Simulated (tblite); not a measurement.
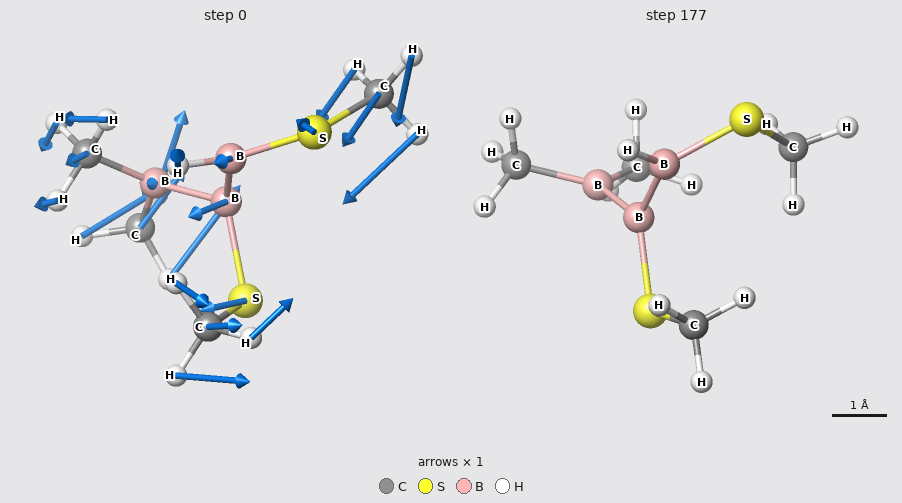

The structure of C₄H₁₃B₃S₂ before (left) and after (right) a relaxation, at one scale. The blue arrows give the displacements, at their true length.

A ball-and-stick model, seen from a free direction.

The calculation used GFN2-xTB geometry optimisation, gas phase (tblite). 

What changed between the two?

Answer. After 177 geometry steps the energy has fallen by 1.817 eV. The largest move after the best rigid fit is that of an H atom, 2.24 Å. Largest moves by element: H 2.24 Å, C 1.44 Å, S 1.08 Å, B 1.00 Å. Some distances before and after: B–S 1.904 → 1.779 Å, B–S 1.843 → 1.766 Å, C–H 1.121 → 1.085 Å, B–B 1.675 → 1.641 Å. Among the angles between lasting bonds that change: B–B–H 112.3° → 122.8°, C–S–B 113.3° → 104.4°, S–B–H 119.7° → 111.6°. Among other motions, groups turn about C–S by about 50°, C–S by about 40°, B–S by about 30°.

The GFN2-xTB geometry optimisation behind this (22 atoms in its input) took 3.1 s (wall time) on one thread of Arm Neoverse N1, with a peak memory of 0.18 GiB. The host was shared with other jobs, which can slow a run.
